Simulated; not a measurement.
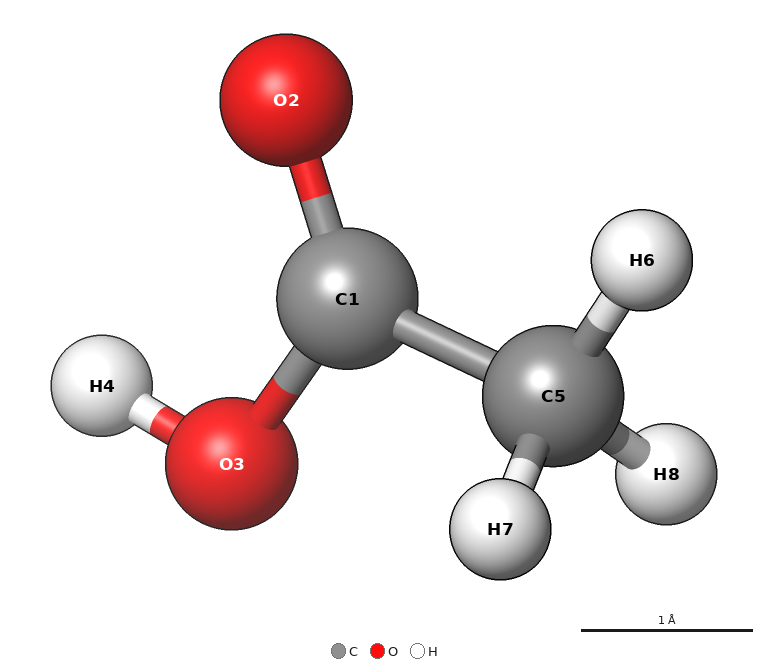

Source: calculation with the program.

Numbered structure. Charge 0, triplet. Geometry: a fixed input geometry, not necessarily a minimum.

> How are the neighbours of atom 1 arranged?

C1 has 3 neighbours (O2 at 1.22, O3 at 1.36, C5 at 1.50 Å); the arrangement is trigonal planar.

> How are the neighbours of atom 3 arranged?

O3 has 2 neighbours (C1 at 1.36, H4 at 0.98 Å); the arrangement is bent.

> What is the geometry at C5?

C5 has 4 neighbours (C1 at 1.50, H6 at 1.09, H7 at 1.09, H8 at 1.09 Å); the arrangement is tetrahedral.

The spin state was imposed, and no run here compares it with a lower spin, which may lie lower.
